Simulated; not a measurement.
# A thicker film of MgF2 (110) from three thinner ones

In a field along its normal an insulating film takes a dipole p. Written as a length, p/(ε₀AE), it should grow by 1 − 1/ε for each ångström added.

How it was computed: unnamed code, plane waves with PAW datasets (the program's set soft_2), PBE; rutile films relaxed at a bulk in-plane lattice constant near the measured one, then held in weak fields of both signs with a dipole correction (A is the cell's area, E the outer field).

| run | distance between the outer atoms (Å) | p/(ε₀AE) (Å) |
| --- | --- | --- |
| 2 units | 6.242 | 3.651 |
| 3 units | 9.298 | 5.295 |
| 4 units | 12.767 | 6.984 |
| 5 units | 16.047 | ? |

**Question.** What value belongs in the row marked “?”, and how far can the other rows tell?

A least-squares line through the 3 rows shown has slope 0.5103 and intercept 0.4950; no row lies more than 0.055 Å off it. That slope means ε = 1/(1 − 0.5103) = 2.04. At 16.047 it gives 0.5103 × 16.047 + 0.4950 = 8.684 Å, beyond the rows fitted. Rounding and scatter of the rows alone allow about ±0.112 Å there.

The run itself gives 8.653 Å: a miss of −0.031 Å, or 0.4 % of the value. The length is met to within 1 %, though ε is more sensitive than the length: the two thickest films give ε = 2.04.

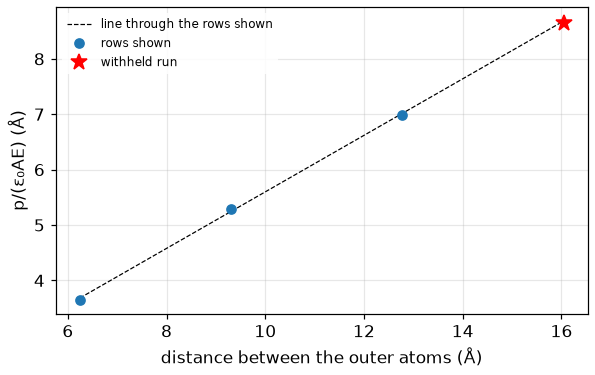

The fit and the withheld run.

Caveats: This is the electronic response alone. A unit is one step of the cut along the normal (a plane, a pair of planes or a cell), and the layers relax along it, away from their bulk spacing where the functional's lattice constant differs from the one held.

Wall times in the study that this comes from, which may hold more runs than are used here (MgF2), all on 8 threads of Arm Neoverse N1, shared host:

| run | level | atoms | k-mesh | cutoff | runs | wall time |
| --- | --- | --- | --- | --- | --- | --- |
| relaxation of atoms | PBE | 12 | 8×4×1 | 420 eV | 3 | 32 to 73 s each |
| SCF | PBE | 12 | 8×4×1 | 420 eV | 2 | 12 s each |
| relaxation of atoms | PBE | 18 | 8×4×1 | 420 eV | 1 | 2.1 min |
| SCF | PBE | 18 | 8×4×1 | 420 eV | 2 | 24 s each |
| relaxation of atoms | PBE | 24 | 8×4×1 | 420 eV | 3 | 1.8 to 4.5 min each |
| SCF | PBE | 24 | 8×4×1 | 420 eV | 2 | 42 s each |
| relaxation of atoms and DOS | PBE | 30 | 8×4×1 | 420 eV | 1 | 6 min |
| SCF | PBE | 30 | 8×4×1 | 420 eV | 2 | 65 s each |
| relaxation of atoms | PBE | 30 | 8×4×1 | 420 eV | 2 | 2.6 to 2.8 min each |
| SCF and bands | PBE | 6 | 6×6×10 | 420 eV | 1 | 2.8 s |
| align-bands (post-processing) | PBE | 30 | – | – | 2 | 0.1 to 0.13 s each |
| SCF | HSE06 | 6 | 4×4×6 | 420 eV | 1 | 8.1 s |
